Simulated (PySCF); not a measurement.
# Geometry relaxation of C₂H₃AlClF₂N

System: C₂H₃AlClF₂N, SMILES CC#[N+][Al-]([F])([F])[Cl].
Method: PBE0-D3(BJ)/ma-def2-SVP geometry optimisation, gas phase (PySCF 2.14.0).

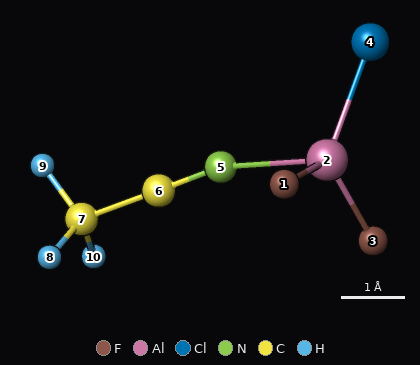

Figure 1. The starting structure (ball-and-stick view, seen at a tilt; atoms are numbered from 1 in the order of the input). Sticks mark near contacts. Bond lengths as drawn: Al–Cl 2.03 Å, Al–F 1.66 Å, Al–N 2.00 Å, C–C 1.42 Å, C–H 1.09 Å and C–N 1.14 Å.

## Input
```
{"job": {"xc": "PBE0", "basis": "ma-def2-SVP", "d3": "d3bj", "grid": 1, "kind": "geom"}, "charge": 0, "multiplicity": 1}
F     -0.841943    -1.432625    -0.121135
Al     0.002097    -0.004611    -0.086752
F     -0.934625     1.310880    -0.463833
Cl     1.988211     0.009056    -0.504588
N     -0.105951     0.232213     1.892187
C     -0.510224     0.309498     2.959870
C     -0.997788     0.407236     4.289037
H     -1.848252    -0.264853     4.407422
H     -0.212148     0.128293     4.991362
H     -1.315274     1.431534     4.485644
```

The first line tells a small driver script what to run in PySCF; the rest is the geometry in Å.

Machine: 1 CPU thread, shared host.

Launched with:
```bash
OMP_NUM_THREADS=1 python <driver script> task.json out
```

## Output
```
step   0  E = -1034.26760026  max force = 0.029880
step   1  E = -1034.27271090  max force = 0.004340
step   2  E = -1034.27308081  max force = 0.001641
step   3  E = -1034.27339860  max force = 0.003136
step   4  E = -1034.27355458  max force = 0.002053
step   5  E = -1034.27357298  max force = 0.000186
step   6  E = -1034.27358436  max force = 0.001117
step   7  E = -1034.27348481  max force = 0.005351
step   8  E = -1034.27357392  max force = 0.003034
step   9  E = -1034.27359659  max force = 0.001764
step  10  E = -1034.27361002  max force = 0.000144
optimisation converged
```

## Trajectory as extended XYZ (Å, eV, eV/Å), 11 frames, from step=0 to step=10
```
10
Properties=species:S:1:pos:R:3:forces:R:3 step=0 energy=-28143.85492
F    -0.8419   -1.4326   -0.1211   -0.2079  -0.6702  -0.1684
Al    0.0021   -0.0046   -0.0867   -1.0170   0.0801   0.8774
F    -0.9346    1.3109   -0.4638   -0.2746   0.6041  -0.3580
Cl    1.9882    0.0091   -0.5046    1.5365  -0.0056  -0.4448
N    -0.1060    0.2322    1.8922    0.0880  -0.0874  -0.7485
C    -0.5102    0.3095    2.9599    0.2305   0.0220  -0.0638
C    -0.9978    0.4072    4.2890   -0.1944   0.0348   0.4677
H    -1.8482   -0.2648    4.4074   -0.2621  -0.1903   0.0950
H    -0.2122    0.1283    4.9914    0.2125  -0.0845   0.2424
H    -1.3153    1.4315    4.4856   -0.1116   0.2969   0.1010
10
Properties=species:S:1:pos:R:3:forces:R:3 step=1 energy=-28143.99399
F    -0.7754   -1.4926   -0.2313    0.0675   0.1364  -0.0349
Al   -0.0163    0.0057   -0.0842   -0.1290  -0.0228  -0.1047
F    -0.8861    1.3545   -0.5998    0.1000  -0.1673   0.0398
Cl    2.0684    0.0304   -0.4858   -0.1042   0.0190   0.1036
N    -0.2661    0.2196    1.8647    0.0703   0.0338   0.1436
C    -0.5611    0.3068    2.9734   -0.0548  -0.0227  -0.2232
C    -0.9932    0.4081    4.3444    0.0319   0.0146   0.0930
H    -1.8464   -0.2677    4.5038    0.0095   0.0052  -0.0054
H    -0.1741    0.1263    5.0213    0.0038   0.0036  -0.0087
H    -1.3034    1.4416    4.5565    0.0050   0.0003  -0.0030
10
Properties=species:S:1:pos:R:3:forces:R:3 step=2 energy=-28144.00405
F    -0.8069   -1.5279   -0.2650    0.0203   0.0093   0.0248
Al   -0.0577   -0.0344   -0.0896    0.0621   0.0009  -0.0844
F    -0.9255    1.2933   -0.6401    0.0086  -0.0053   0.0207
Cl    2.0381    0.0073   -0.4262   -0.0724   0.0107   0.0637
N    -0.2828    0.2180    1.8574   -0.0523  -0.0320   0.0298
C    -0.5674    0.3202    2.9668   -0.0052   0.0054  -0.0156
C    -0.9588    0.4415    4.3514    0.0118   0.0066  -0.0204
H    -1.8105   -0.2284    4.5423    0.0164   0.0125   0.0062
H    -0.1206    0.1632    5.0062    0.0012   0.0031  -0.0186
H    -1.2583    1.4793    4.5592    0.0095  -0.0112  -0.0061
10
Properties=species:S:1:pos:R:3:forces:R:3 step=3 energy=-28144.01270
F    -0.7937   -1.5763   -0.3200   -0.0171  -0.1037   0.0098
Al   -0.0836   -0.0757   -0.0960    0.0927  -0.0219  -0.0208
F    -0.9467    1.2340   -0.6798   -0.0638   0.1221  -0.0304
Cl    2.0232    0.0115   -0.3057    0.0082   0.0112   0.0180
N    -0.3709    0.1717    1.8384   -0.0301  -0.0090  -0.0515
C    -0.6131    0.3137    2.9524   -0.0099  -0.0025   0.1612
C    -0.9289    0.4815    4.3527    0.0026   0.0078  -0.0945
H    -1.7752   -0.1717    4.6109    0.0124   0.0040   0.0160
H    -0.0561    0.2140    4.9653   -0.0030  -0.0009  -0.0085
H    -1.2053    1.5287    4.5433    0.0081  -0.0071   0.0007
10
Properties=species:S:1:pos:R:3:forces:R:3 step=4 energy=-28144.01694
F    -0.7688   -1.6276   -0.3650   -0.0046  -0.0268   0.0088
Al   -0.1127   -0.1068   -0.1059   -0.0039   0.0018   0.0345
F    -0.9823    1.1953   -0.7049   -0.0293   0.0354  -0.0204
Cl    1.9972    0.0386   -0.2112    0.0508   0.0053  -0.0195
N    -0.4519    0.1316    1.8254   -0.0152  -0.0190  -0.0739
C    -0.6522    0.2983    2.9442    0.0030   0.0101   0.1056
C    -0.8980    0.5098    4.3511    0.0004  -0.0028  -0.0461
H    -1.7341   -0.1257    4.6764    0.0041  -0.0021   0.0085
H     0.0046    0.2528    4.9241   -0.0062  -0.0019  -0.0002
H    -1.1528    1.5654    4.5229    0.0007   0.0000   0.0027
10
Properties=species:S:1:pos:R:3:forces:R:3 step=5 energy=-28144.01745
F    -0.7631   -1.6210   -0.3560    0.0014  -0.0065  -0.0008
Al   -0.1124   -0.0954   -0.1059   -0.0076  -0.0049   0.0041
F    -0.9896    1.2028   -0.7060   -0.0069   0.0040  -0.0013
Cl    1.9985    0.0544   -0.2270    0.0096   0.0091  -0.0070
N    -0.4527    0.1352    1.8250   -0.0004   0.0035  -0.0018
C    -0.6506    0.2954    2.9457    0.0017  -0.0007   0.0071
C    -0.8980    0.5006    4.3521   -0.0004  -0.0016  -0.0024
H    -1.7325   -0.1378    4.6757    0.0015  -0.0015   0.0010
H     0.0040    0.2431    4.9257    0.0005  -0.0008  -0.0005
H    -1.1549    1.5550    4.5282    0.0005  -0.0005   0.0016
10
Properties=species:S:1:pos:R:3:forces:R:3 step=6 energy=-28144.01775
F    -0.7654   -1.6118   -0.3524    0.0061   0.0148  -0.0070
Al   -0.1266   -0.0790   -0.1102   -0.0002  -0.0094  -0.0056
F    -1.0204    1.2122   -0.7035    0.0093  -0.0203   0.0131
Cl    1.9835    0.0883   -0.2527   -0.0249   0.0095  -0.0020
N    -0.4536    0.1407    1.8246    0.0042   0.0140   0.0332
C    -0.6436    0.2909    2.9483   -0.0010  -0.0042  -0.0574
C    -0.8851    0.4854    4.3565    0.0029  -0.0032   0.0284
H    -1.7154   -0.1583    4.6804   -0.0016  -0.0009  -0.0033
H     0.0199    0.2267    4.9247    0.0052   0.0004  -0.0005
H    -1.1444    1.5377    4.5414   -0.0001  -0.0006   0.0012
10
Properties=species:S:1:pos:R:3:forces:R:3 step=7 energy=-28144.01505
F    -0.7936   -1.5534   -0.3534    0.0163   0.0765  -0.0274
Al   -0.2235    0.0120   -0.1313    0.0236  -0.0228  -0.0558
F    -1.2090    1.2628   -0.6718    0.0751  -0.0759   0.0513
Cl    1.8714    0.2852   -0.3857   -0.1386  -0.0074   0.0333
N    -0.4681    0.1680    1.8216    0.0306   0.0400   0.1644
C    -0.6045    0.2641    2.9601   -0.0296  -0.0012  -0.2752
C    -0.7946    0.3981    4.3807    0.0173  -0.0118   0.1303
H    -1.5991   -0.2738    4.7127   -0.0124   0.0013  -0.0178
H     0.1341    0.1339    4.9061    0.0210   0.0030  -0.0033
H    -1.0639    1.4374    4.6177   -0.0034  -0.0017   0.0002
10
Properties=species:S:1:pos:R:3:forces:R:3 step=8 energy=-28144.01747
F    -0.7818   -1.5812   -0.3537    0.0125   0.0451  -0.0151
Al   -0.1748   -0.0327   -0.1217    0.0134  -0.0119  -0.0298
F    -1.1148    1.2402   -0.6864    0.0390  -0.0498   0.0315
Cl    1.9286    0.1867   -0.3248   -0.0835   0.0031   0.0137
N    -0.4585    0.1554    1.8232    0.0159   0.0244   0.0921
C    -0.6229    0.2778    2.9549   -0.0126  -0.0044  -0.1560
C    -0.8401    0.4403    4.3700    0.0092  -0.0054   0.0740
H    -1.6570   -0.2190    4.6967   -0.0057  -0.0003  -0.0096
H     0.0770    0.1798    4.9173    0.0129   0.0008  -0.0013
H    -1.1067    1.4858    4.5817   -0.0011  -0.0016   0.0005
10
Properties=species:S:1:pos:R:3:forces:R:3 step=9 energy=-28144.01809
F    -0.7788   -1.5881   -0.3570    0.0070   0.0298  -0.0082
Al   -0.1734   -0.0403   -0.1212    0.0071  -0.0028  -0.0198
F    -1.1096    1.2316   -0.6918    0.0231  -0.0320   0.0202
Cl    1.9295    0.1802   -0.3102   -0.0536   0.0026   0.0066
N    -0.4650    0.1568    1.8218    0.0134   0.0097   0.0537
C    -0.6291    0.2821    2.9529   -0.0076  -0.0011  -0.0907
C    -0.8407    0.4461    4.3694    0.0050  -0.0058   0.0444
H    -1.6570   -0.2123    4.6993   -0.0023  -0.0012  -0.0058
H     0.0791    0.1853    4.9124    0.0076   0.0007  -0.0013
H    -1.1060    1.4918    4.5816    0.0003   0.0000   0.0009
10
Properties=species:S:1:pos:R:3:forces:R:3 step=10 energy=-28144.01845
F    -0.7766   -1.5951   -0.3622   -0.0022   0.0004  -0.0021
Al   -0.1700   -0.0501   -0.1204   -0.0003  -0.0033   0.0030
F    -1.0988    1.2213   -0.6995   -0.0042   0.0034   0.0050
Cl    1.9321    0.1680   -0.2877    0.0013   0.0046  -0.0070
N    -0.4695    0.1554    1.8208   -0.0035   0.0050  -0.0053
C    -0.6370    0.2880    2.9501    0.0051  -0.0061   0.0074
C    -0.8436    0.4545    4.3683    0.0037  -0.0025  -0.0017
H    -1.6591   -0.2036    4.7009    0.0008  -0.0012   0.0007
H     0.0792    0.1941    4.9065   -0.0009   0.0000  -0.0007
H    -1.1078    1.5004    4.5804    0.0003  -0.0004   0.0007
```

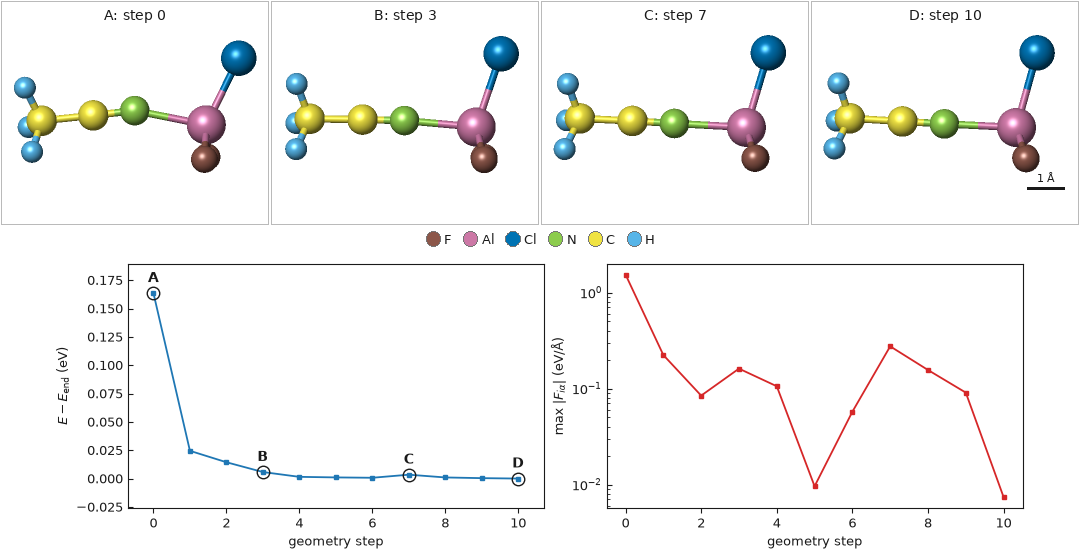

Figure 2. Frames of the relaxation (ball-and-stick view, seen at a tilt) above the curves, on which the letters mark them (steps are counted from 0).

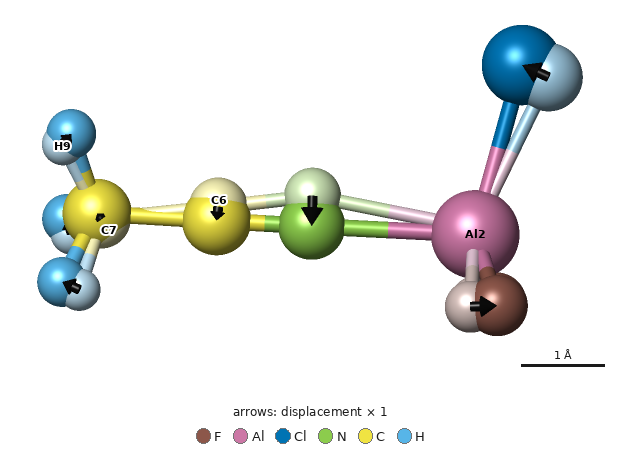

Figure 3. Start (faint) and end (solid) with the displacements as black arrows, at true length (ball-and-stick view, seen at a tilt). The two geometries are laid on each other by the best rigid fit. The atom that moves furthest after the best rigid fit is N5 (0.36 Å). Largest moves by element: N 0.36 Å, Cl 0.35 Å, F 0.33 Å, H 0.23 Å, C 0.17 Å, Al 0.07 Å. Distances before and after: Al2–Cl4 2.030 → 2.120 Å, C6–C7 1.419 → 1.443 Å, Al2–N5 1.996 → 1.975 Å, Al2–F3 1.658 → 1.678 Å. Among the angles that change: Al2–N5–C6 162.2° → 179.3°, F1–Al2–N5 95.5° → 100.5°, F3–Al2–N5 95.8° → 100.2°. The energy falls by 0.164 eV in 10 geometry steps. The largest force component goes from 1.5 to 0.0074 eV/Å. (Atoms are counted from 1 in the order of the input.)

## Key numbers

| quantity | value |
| --- | --- |
| outcome | converged |
| total energy | −1034.273610 hartree |
| dipole moment | 10.24 D |
| point group | C1 |
| wall time | 87 s |
| peak memory | 0.57 GiB |

Hardware: one thread of Arm Neoverse V1. The machine was shared with other jobs.
